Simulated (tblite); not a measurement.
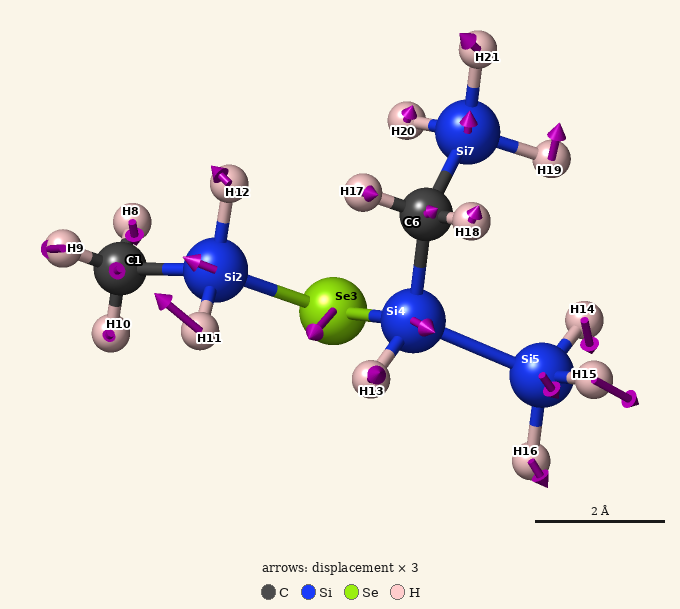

A relaxation of C$_{2}$H$_{14}$SeSi$_{4}$. The starting structure is drawn; purple arrows show the displacements, 3 times their true length. The two geometries are superimposed by the best rigid fit.

The picture is a ball-and-stick view, seen from a free direction.

Computed with GFN2-xTB geometry optimisation, gas phase in tblite. 

What did the optimiser do to the structure, and how much energy did it gain?

After 78 geometry steps the energy has fallen by 7.08 kcal/mol. H15 moves most after the best rigid fit: 0.38 Å. Largest moves by element: H 0.38 Å, Se 0.35 Å, Si 0.20 Å, C 0.12 Å. Among the contacts that change: Si4–Si5 2.243 → 2.323 Å, C6–Si7 1.868 → 1.905 Å, C1–H8 1.115 → 1.087 Å, Se3–Si4 2.303 → 2.331 Å. Among the angles between lasting bonds that change: Si2–Se3–Si4 90.9° → 102.5°, Si5–Si4–H13 108.2° → 115.7°, Se3–Si4–H13 108.9° → 102.5°. Cost: 0.9 s on 1 thread of Arm Neoverse V2 (shared host).
